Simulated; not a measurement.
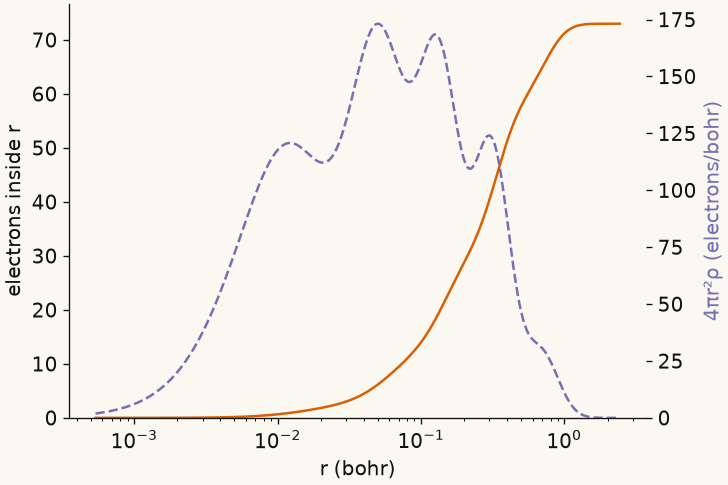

Np²⁰⁺ (Z = 93, 73 electrons); electrons: [Xe] 4f14 5d5. Theory: non-relativistic Kohn-Sham, LDA (Slater exchange, Perdew-Wang correlation), spin-unpolarised, spherical densities, point nucleus (computed with the in-house radial solver).

The plot shows the number of electrons inside radius r (solid) and the radial density 4πr²ρ (dashed).

> Describe it and give its main numbers.

The count levels off at 73 electrons. Half of them lie within 0.268 bohr, 90 % within 0.727 bohr and 99 % within 1.14 bohr. The radial density has minima at 0.0207, 0.0831 and 0.219 bohr, where the count stands at 1.9, 11.4 and 30.9; these part the shells that the density resolves.

Time and hardware: the run behind this took 0.1 s (wall time) on one thread (processor not recorded).
